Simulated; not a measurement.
## CH$_{7}$SSbSi: molecular dynamics (part 1 of 3)

- system: CH$_{7}$SSbSi
- method: RKS PBE0-D4/def2-SVP

It belongs to a series of runs on one base structure; here: dynamics from the highest image of the converged band.

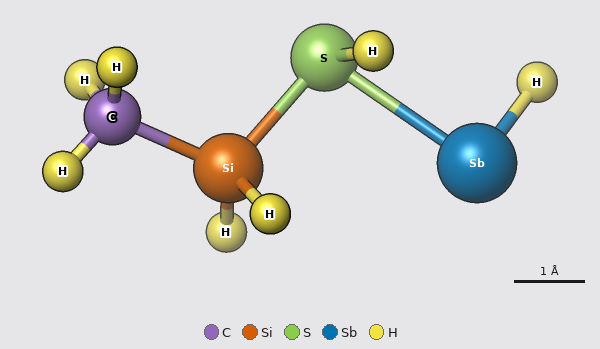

Fig. 1: The input geometry (ball-and-stick view, seen at a tilt). Sticks mark near contacts.

Input
```yaml
crystal:
  periodic: [false, false, false]
  atoms:
    - { symbol: C, position_ang: [-0.643885, 1.923372, 0.509759] }
    - { symbol: Si, position_ang: [-0.605431, 0.229559, -0.274901] }
    - { symbol: S, position_ang: [1.446009, -0.540704, -0.230836] }
    - { symbol: Sb, position_ang: [0.65098, -3.117368, -0.599208] }
    - { symbol: H, position_ang: [-0.323382, 1.874684, 1.561244] }
    - { symbol: H, position_ang: [0.020959, 2.617469, -0.026194] }
    - { symbol: H, position_ang: [-1.666096, 2.33278, 0.478461] }
    - { symbol: H, position_ang: [-0.967674, 0.253584, -1.718054] }
    - { symbol: H, position_ang: [-1.433571, -0.760984, 0.472763] }
    - { symbol: H, position_ang: [2.292151, -3.439978, -1.003061] }
    - { symbol: H, position_ang: [1.295139, -1.429514, 0.850626] }
basis:
  gaussian: { orbitals: def2-SVP }
hamiltonian:
  xc: pbe0
  dispersion: d4
md:
  timestep: 0.5
  n_steps: 200
  ensemble: nve
  temperature: 300.0
  initial_velocities: maxwell_boltzmann
  seed: 2828
```

Command:
```bash
dft run input.yaml --threads 2 --pin off --max-ram 3072MiB --backend cpu --events-out ev --progress --plain --runs-dir out
```

What the program printed
```
Engine: dft, aarch64-unknown-linux-gnu
Functional definition: PBE0
  parameter a = 0.25
  parameter kappa = 0.804
  parameter beta = 0.06672455060314922
  exchange = (1 - a)*pbe_x(kappa = kappa, mu = beta*pi^2/3) + a*exact_x
  correlation = pbe_c(beta = beta)
1266 factors; integrals over basis functions are off by at most 3.4e-4 eV
mean field evaluation 1: about -26382.2434 eV, gradient 3.9e1 eV
mean field evaluation 2: about -26381.0830 eV, gradient 4.2e1 eV
mean field evaluation 4: about -26385.9664 eV, gradient 1.6e0 eV
mean field evaluation 8: about -26385.9959 eV, gradient 9.5e-2 eV
mean field evaluation 16: about -26385.9959 eV, gradient 3.3e-5 eV
mean field -26385.99590471 eV, -969.6674644276 hartree, gradient 3.3e-5 eV, S^2 0.000000; 0 other end points of the search recorded, 0 dependent functions left out
the calculation of the forces begins
reference -26385.99593469 eV, -969.6674655294 hartree; 33, 33 occupied and 78, 78 virtual orbitals, 1266 factors
md step     0: t =     0.00 fs  T =   300.0 K  F+E_penalty+E_count = -26386.26039411 eV  E_kin = 0.349002 eV  conserved = -26385.91139211 eV  (28 SCF iters)
these checks for a lower state are left out or cut short: starts, cluster_reference, orbital_swaps, neighbouring_geometries, increment
1266 factors; integrals over basis functions are off by at most 3.3e-4 eV
mean field -26385.99242815 eV, -969.6673366666 hartree, gradient 1.1e-5 eV, S^2 0.000000; 0 other end points of the search recorded, 0 dependent functions left out
the calculation of the forces begins
reference -26385.99245813 eV, -969.6673377681 hartree; 33, 33 occupied and 78, 78 virtual orbitals, 1266 factors
md step     1: t =     0.50 fs  T =   297.0 K  F+E_penalty+E_count = -26386.25686185 eV  E_kin = 0.345521 eV  conserved = -26385.91134054 eV  (33 SCF iters)
[... from here on the SCF iterations and repeated set-up lines of each step are left out, up to the last step ...]
md step     2: t =     1.00 fs  T =   288.5 K  F+E_penalty+E_count = -26386.24679313 eV  E_kin = 0.335581 eV  conserved = -26385.91121247 eV  (33 SCF iters)
md step     3: t =     1.50 fs  T =   276.0 K  F+E_penalty+E_count = -26386.23216022 eV  E_kin = 0.321118 eV  conserved = -26385.91104223 eV  (33 SCF iters)
md step     4: t =     2.00 fs  T =   261.9 K  F+E_penalty+E_count = -26386.21559609 eV  E_kin = 0.304719 eV  conserved = -26385.91087757 eV  (33 SCF iters)
md step     5: t =     2.50 fs  T =   248.3 K  F+E_penalty+E_count = -26386.19964681 eV  E_kin = 0.288882 eV  conserved = -26385.91076465 eV  (33 SCF iters)
md step     6: t =     3.00 fs  T =   236.7 K  F+E_penalty+E_count = -26386.18607090 eV  E_kin = 0.275344 eV  conserved = -26385.91072713 eV  (34 SCF iters)
md step     7: t =     3.50 fs  T =   227.5 K  F+E_penalty+E_count = -26386.17546933 eV  E_kin = 0.264709 eV  conserved = -26385.91075997 eV  (34 SCF iters)
md step     8: t =     4.00 fs  T =   220.5 K  F+E_penalty+E_count = -26386.16735712 eV  E_kin = 0.256522 eV  conserved = -26385.91083486 eV  (34 SCF iters)
md step     9: t =     4.50 fs  T =   214.6 K  F+E_penalty+E_count = -26386.16058761 eV  E_kin = 0.249672 eV  conserved = -26385.91091596 eV  (34 SCF iters)
md step    10: t =     5.00 fs  T =   208.8 K  F+E_penalty+E_count = -26386.15389973 eV  E_kin = 0.242925 eV  conserved = -26385.91097464 eV  (33 SCF iters)
md step    11: t =     5.50 fs  T =   202.3 K  F+E_penalty+E_count = -26386.14636510 eV  E_kin = 0.235368 eV  conserved = -26385.91099718 eV  (33 SCF iters)
md step    12: t =     6.00 fs  T =   194.8 K  F+E_penalty+E_count = -26386.13761187 eV  E_kin = 0.226627 eV  conserved = -26385.91098465 eV  (33 SCF iters)
md step    13: t =     6.50 fs  T =   186.4 K  F+E_penalty+E_count = -26386.12781762 eV  E_kin = 0.216870 eV  conserved = -26385.91094796 eV  (34 SCF iters)
md step    14: t =     7.00 fs  T =   177.6 K  F+E_penalty+E_count = -26386.11753801 eV  E_kin = 0.206635 eV  conserved = -26385.91090334 eV  (34 SCF iters)
md step    15: t =     7.50 fs  T =   169.0 K  F+E_penalty+E_count = -26386.10745621 eV  E_kin = 0.196591 eV  conserved = -26385.91086569 eV  (34 SCF iters)
md step    16: t =     8.00 fs  T =   161.0 K  F+E_penalty+E_count = -26386.09814321 eV  E_kin = 0.187296 eV  conserved = -26385.91084751 eV  (28 SCF iters)
md step    17: t =     8.50 fs  T =   153.9 K  F+E_penalty+E_count = -26386.08988098 eV  E_kin = 0.179029 eV  conserved = -26385.91085151 eV  (34 SCF iters)
md step    18: t =     9.00 fs  T =   147.6 K  F+E_penalty+E_count = -26386.08260653 eV  E_kin = 0.171732 eV  conserved = -26385.91087407 eV  (34 SCF iters)
md step    19: t =     9.50 fs  T =   141.9 K  F+E_penalty+E_count = -26386.07597705 eV  E_kin = 0.165073 eV  conserved = -26385.91090379 eV  (34 SCF iters)
md step    20: t =    10.00 fs  T =   136.4 K  F+E_penalty+E_count = -26386.06955266 eV  E_kin = 0.158628 eV  conserved = -26385.91092474 eV  (34 SCF iters)
md step    21: t =    10.50 fs  T =   130.8 K  F+E_penalty+E_count = -26386.06304673 eV  E_kin = 0.152126 eV  conserved = -26385.91092122 eV  (34 SCF iters)
md step    22: t =    11.00 fs  T =   125.2 K  F+E_penalty+E_count = -26386.05656356 eV  E_kin = 0.145678 eV  conserved = -26385.91088526 eV  (34 SCF iters)
md step    23: t =    11.50 fs  T =   120.2 K  F+E_penalty+E_count = -26386.05071385 eV  E_kin = 0.139891 eV  conserved = -26385.91082235 eV  (27 SCF iters)
md step    24: t =    12.00 fs  T =   116.7 K  F+E_penalty+E_count = -26386.04651444 eV  E_kin = 0.135760 eV  conserved = -26385.91075410 eV  (27 SCF iters)
md step    25: t =    12.50 fs  T =   115.5 K  F+E_penalty+E_count = -26386.04504507 eV  E_kin = 0.134333 eV  conserved = -26385.91071196 eV  (27 SCF iters)
md step    26: t =    13.00 fs  T =   117.1 K  F+E_penalty+E_count = -26386.04696284 eV  E_kin = 0.136240 eV  conserved = -26385.91072320 eV  (27 SCF iters)
md step    27: t =    13.50 fs  T =   121.5 K  F+E_penalty+E_count = -26386.05209104 eV  E_kin = 0.141296 eV  conserved = -26385.91079466 eV  (27 SCF iters)
md step    28: t =    14.00 fs  T =   127.6 K  F+E_penalty+E_count = -26386.05931631 eV  E_kin = 0.148410 eV  conserved = -26385.91090612 eV  (33 SCF iters)
md step    29: t =    14.50 fs  T =   134.0 K  F+E_penalty+E_count = -26386.06689729 eV  E_kin = 0.155878 eV  conserved = -26385.91101941 eV  (33 SCF iters)
md step    30: t =    15.00 fs  T =   139.2 K  F+E_penalty+E_count = -26386.07306923 eV  E_kin = 0.161978 eV  conserved = -26385.91109153 eV  (33 SCF iters)
md step    31: t =    15.50 fs  T =   142.4 K  F+E_penalty+E_count = -26386.07669886 eV  E_kin = 0.165603 eV  conserved = -26385.91109553 eV  (34 SCF iters)
md step    32: t =    16.00 fs  T =   143.3 K  F+E_penalty+E_count = -26386.07771219 eV  E_kin = 0.166685 eV  conserved = -26385.91102752 eV  (34 SCF iters)
md step    33: t =    16.50 fs  T =   142.9 K  F+E_penalty+E_count = -26386.07715970 eV  E_kin = 0.166252 eV  conserved = -26385.91090762 eV  (34 SCF iters)
md step    34: t =    17.00 fs  T =   142.8 K  F+E_penalty+E_count = -26386.07691922 eV  E_kin = 0.166150 eV  conserved = -26385.91076883 eV  (29 SCF iters)
md step    35: t =    17.50 fs  T =   144.9 K  F+E_penalty+E_count = -26386.07916996 eV  E_kin = 0.168521 eV  conserved = -26385.91064945 eV  (34 SCF iters)
md step    36: t =    18.00 fs  T =   150.6 K  F+E_penalty+E_count = -26386.08579673 eV  E_kin = 0.175216 eV  conserved = -26385.91058048 eV  (34 SCF iters)
md step    37: t =    18.50 fs  T =   161.0 K  F+E_penalty+E_count = -26386.09789763 eV  E_kin = 0.187319 eV  conserved = -26385.91057892 eV  (34 SCF iters)
md step    38: t =    19.00 fs  T =   176.1 K  F+E_penalty+E_count = -26386.11551180 eV  E_kin = 0.204868 eV  conserved = -26385.91064430 eV  (34 SCF iters)
md step    39: t =    19.50 fs  T =   195.0 K  F+E_penalty+E_count = -26386.13762384 eV  E_kin = 0.226865 eV  conserved = -26385.91075925 eV  (34 SCF iters)
md step    40: t =    20.00 fs  T =   216.2 K  F+E_penalty+E_count = -26386.16243224 eV  E_kin = 0.251538 eV  conserved = -26385.91089464 eV  (34 SCF iters)
md step    41: t =    20.50 fs  T =   237.9 K  F+E_penalty+E_count = -26386.18780795 eV  E_kin = 0.276792 eV  conserved = -26385.91101637 eV  (34 SCF iters)
md step    42: t =    21.00 fs  T =   258.5 K  F+E_penalty+E_count = -26386.21183358 eV  E_kin = 0.300741 eV  conserved = -26385.91109292 eV  (34 SCF iters)
md step    43: t =    21.50 fs  T =   277.0 K  F+E_penalty+E_count = -26386.23329811 eV  E_kin = 0.322194 eV  conserved = -26385.91110412 eV  (34 SCF iters)
md step    44: t =    22.00 fs  T =   293.1 K  F+E_penalty+E_count = -26386.25201714 eV  E_kin = 0.340971 eV  conserved = -26385.91104645 eV  (33 SCF iters)
md step    45: t =    22.50 fs  T =   307.7 K  F+E_penalty+E_count = -26386.26888228 eV  E_kin = 0.357944 eV  conserved = -26385.91093826 eV  (33 SCF iters)
md step    46: t =    23.00 fs  T =   322.2 K  F+E_penalty+E_count = -26386.28559110 eV  E_kin = 0.374781 eV  conserved = -26385.91081055 eV  (33 SCF iters)
md step    47: t =    23.50 fs  T =   338.2 K  F+E_penalty+E_count = -26386.30414859 eV  E_kin = 0.393447 eV  conserved = -26385.91070127 eV  (32 SCF iters, 3 dispersion substeps)
md step    48: t =    24.00 fs  T =   357.3 K  F+E_penalty+E_count = -26386.32630503 eV  E_kin = 0.415670 eV  conserved = -26385.91063484 eV  (33 SCF iters, 3 dispersion substeps)
md step    49: t =    24.50 fs  T =   380.4 K  F+E_penalty+E_count = -26386.35318285 eV  E_kin = 0.442569 eV  conserved = -26385.91061383 eV  (33 SCF iters, 3 dispersion substeps)
md step    50: t =    25.00 fs  T =   408.0 K  F+E_penalty+E_count = -26386.38523120 eV  E_kin = 0.474611 eV  conserved = -26385.91062024 eV  (33 SCF iters, 3 dispersion substeps)
md step    51: t =    25.50 fs  T =   440.0 K  F+E_penalty+E_count = -26386.42248520 eV  E_kin = 0.511855 eV  conserved = -26385.91063004 eV  (33 SCF iters, 3 dispersion substeps)
md step    52: t =    26.00 fs  T =   476.5 K  F+E_penalty+E_count = -26386.46493701 eV  E_kin = 0.554312 eV  conserved = -26385.91062510 eV  (29 SCF iters, 3 dispersion substeps)
md step    53: t =    26.50 fs  T =   517.6 K  F+E_penalty+E_count = -26386.51280686 eV  E_kin = 0.602203 eV  conserved = -26385.91060407 eV  (33 SCF iters, 3 dispersion substeps)
md step    54: t =    27.00 fs  T =   563.9 K  F+E_penalty+E_count = -26386.56657223 eV  E_kin = 0.655991 eV  conserved = -26385.91058110 eV  (31 SCF iters, 3 dispersion substeps)
md step    55: t =    27.50 fs  T =   615.6 K  F+E_penalty+E_count = -26386.62675962 eV  E_kin = 0.716181 eV  conserved = -26385.91057836 eV  (31 SCF iters, 3 dispersion substeps)
md step    56: t =    28.00 fs  T =   673.0 K  F+E_penalty+E_count = -26386.69360323 eV  E_kin = 0.782984 eV  conserved = -26385.91061889 eV  (31 SCF iters, 3 dispersion substeps)
md step    57: t =    28.50 fs  T =   735.8 K  F+E_penalty+E_count = -26386.76670084 eV  E_kin = 0.855983 eV  conserved = -26385.91071768 eV  (30 SCF iters, 3 dispersion substeps)
md step    58: t =    29.00 fs  T =   802.8 K  F+E_penalty+E_count = -26386.84479036 eV  E_kin = 0.933914 eV  conserved = -26385.91087646 eV  (31 SCF iters, 3 dispersion substeps)
md step    59: t =    29.50 fs  T =   872.2 K  F+E_penalty+E_count = -26386.92572247 eV  E_kin = 1.014639 eV  conserved = -26385.91108308 eV  (31 SCF iters, 3 dispersion substeps)
md step    60: t =    30.00 fs  T =   941.5 K  F+E_penalty+E_count = -26387.00664468 eV  E_kin = 1.095329 eV  conserved = -26385.91131589 eV  (31 SCF iters, 3 dispersion substeps)
md step    61: t =    30.50 fs  T =  1008.1 K  F+E_penalty+E_count = -26387.08435455 eV  E_kin = 1.172811 eV  conserved = -26385.91154333 eV  (31 SCF iters, 3 dispersion substeps)
md step    62: t =    31.00 fs  T =  1069.4 K  F+E_penalty+E_count = -26387.15578101 eV  E_kin = 1.244049 eV  conserved = -26385.91173204 eV  (31 SCF iters, 3 dispersion substeps)
md step    63: t =    31.50 fs  T =  1123.2 K  F+E_penalty+E_count = -26387.21848555 eV  E_kin = 1.306629 eV  conserved = -26385.91185650 eV  (31 SCF iters, 3 dispersion substeps)
md step    64: t =    32.00 fs  T =  1168.3 K  F+E_penalty+E_count = -26387.27104379 eV  E_kin = 1.359140 eV  conserved = -26385.91190331 eV  (30 SCF iters, 3 dispersion substeps)
md step    65: t =    32.50 fs  T =  1204.6 K  F+E_penalty+E_count = -26387.31322797 eV  E_kin = 1.401352 eV  conserved = -26385.91187618 eV  (30 SCF iters, 3 dispersion substeps)
md step    66: t =    33.00 fs  T =  1232.7 K  F+E_penalty+E_count = -26387.34590928 eV  E_kin = 1.434106 eV  conserved = -26385.91180346 eV  (30 SCF iters, 3 dispersion substeps)
md step    67: t =    33.50 fs  T =  1254.1 K  F+E_penalty+E_count = -26387.37061926 eV  E_kin = 1.458896 eV  conserved = -26385.91172353 eV  (30 SCF iters, 3 dispersion substeps)
md step    68: t =    34.00 fs  T =  1269.8 K  F+E_penalty+E_count = -26387.38892969 eV  E_kin = 1.477254 eV  conserved = -26385.91167523 eV  (30 SCF iters, 3 dispersion substeps)
md step    69: t =    34.50 fs  T =  1280.9 K  F+E_penalty+E_count = -26387.40185746 eV  E_kin = 1.490178 eV  conserved = -26385.91167979 eV  (30 SCF iters, 3 dispersion substeps)
md step    70: t =    35.00 fs  T =  1287.5 K  F+E_penalty+E_count = -26387.40955611 eV  E_kin = 1.497829 eV  conserved = -26385.91172678 eV  (30 SCF iters, 3 dispersion substeps)
md step    71: t =    35.50 fs  T =  1289.1 K  F+E_penalty+E_count = -26387.41146336 eV  E_kin = 1.499678 eV  conserved = -26385.91178564 eV  (27 SCF iters, 3 dispersion substeps)
md step    72: t =    36.00 fs  T =  1285.1 K  F+E_penalty+E_count = -26387.40678757 eV  E_kin = 1.494970 eV  conserved = -26385.91181715 eV  (30 SCF iters, 3 dispersion substeps)
md step    73: t =    36.50 fs  T =  1275.1 K  F+E_penalty+E_count = -26387.39511975 eV  E_kin = 1.483328 eV  conserved = -26385.91179167 eV  (30 SCF iters, 3 dispersion substeps)
md step    74: t =    37.00 fs  T =  1259.5 K  F+E_penalty+E_count = -26387.37689200 eV  E_kin = 1.465187 eV  conserved = -26385.91170458 eV  (30 SCF iters, 3 dispersion substeps)
md step    75: t =    37.50 fs  T =  1239.5 K  F+E_penalty+E_count = -26387.35348195 eV  E_kin = 1.441913 eV  conserved = -26385.91156907 eV  (31 SCF iters, 3 dispersion substeps)
md step    76: t =    38.00 fs  T =  1216.8 K  F+E_penalty+E_count = -26387.32700352 eV  E_kin = 1.415590 eV  conserved = -26385.91141320 eV  (31 SCF iters, 3 dispersion substeps)
md step    77: t =    38.50 fs  T =  1193.6 K  F+E_penalty+E_count = -26387.29988272 eV  E_kin = 1.388616 eV  conserved = -26385.91126704 eV  (31 SCF iters, 3 dispersion substeps)
md step    78: t =    39.00 fs  T =  1171.8 K  F+E_penalty+E_count = -26387.27438295 eV  E_kin = 1.363226 eV  conserved = -26385.91115658 eV  (31 SCF iters, 3 dispersion substeps)
md step    79: t =    39.50 fs  T =  1152.8 K  F+E_penalty+E_count = -26387.25220353 eV  E_kin = 1.341108 eV  conserved = -26385.91109598 eV  (31 SCF iters, 3 dispersion substeps)
md step    80: t =    40.00 fs  T =  1137.4 K  F+E_penalty+E_count = -26387.23423946 eV  E_kin = 1.323150 eV  conserved = -26385.91108920 eV  (31 SCF iters, 3 dispersion substeps)
md step    81: t =    40.50 fs  T =  1125.5 K  F+E_penalty+E_count = -26387.22051757 eV  E_kin = 1.309388 eV  conserved = -26385.91112983 eV  (31 SCF iters, 3 dispersion substeps)
md step    82: t =    41.00 fs  T =  1116.7 K  F+E_penalty+E_count = -26387.21030081 eV  E_kin = 1.299098 eV  conserved = -26385.91120304 eV  (31 SCF iters, 3 dispersion substeps)
md step    83: t =    41.50 fs  T =  1109.8 K  F+E_penalty+E_count = -26387.20232136 eV  E_kin = 1.291031 eV  conserved = -26385.91128991 eV  (31 SCF iters, 3 dispersion substeps)
md step    84: t =    42.00 fs  T =  1103.5 K  F+E_penalty+E_count = -26387.19508195 eV  E_kin = 1.283710 eV  conserved = -26385.91137157 eV  (31 SCF iters, 3 dispersion substeps)
md step    85: t =    42.50 fs  T =  1096.6 K  F+E_penalty+E_count = -26387.18715653 eV  E_kin = 1.275723 eV  conserved = -26385.91143370 eV  (31 SCF iters, 3 dispersion substeps)
md step    86: t =    43.00 fs  T =  1088.2 K  F+E_penalty+E_count = -26387.17741239 eV  E_kin = 1.265941 eV  conserved = -26385.91147169 eV  (31 SCF iters, 3 dispersion substeps)
md step    87: t =    43.50 fs  T =  1077.6 K  F+E_penalty+E_count = -26387.16507264 eV  E_kin = 1.253578 eV  conserved = -26385.91149470 eV  (31 SCF iters, 3 dispersion substeps)
md step    88: t =    44.00 fs  T =  1064.2 K  F+E_penalty+E_count = -26387.14958084 eV  E_kin = 1.238061 eV  conserved = -26385.91151978 eV  (30 SCF iters, 3 dispersion substeps)
md step    89: t =    44.50 fs  T =  1047.6 K  F+E_penalty+E_count = -26387.13033548 eV  E_kin = 1.218771 eV  conserved = -26385.91156404 eV  (28 SCF iters, 3 dispersion substeps)
md step    90: t =    45.00 fs  T =  1027.0 K  F+E_penalty+E_count = -26387.10643090 eV  E_kin = 1.194797 eV  conserved = -26385.91163392 eV  (31 SCF iters, 3 dispersion substeps)
```

Timing: the PBE0-D4/def2-SVP dynamics run behind this (11 atoms in its input) needed 10 min (wall time) on 2 threads of Arm Neoverse V2, with a peak memory of 0.27 GiB. The host was shared, so the time is rough. The program was a development build.
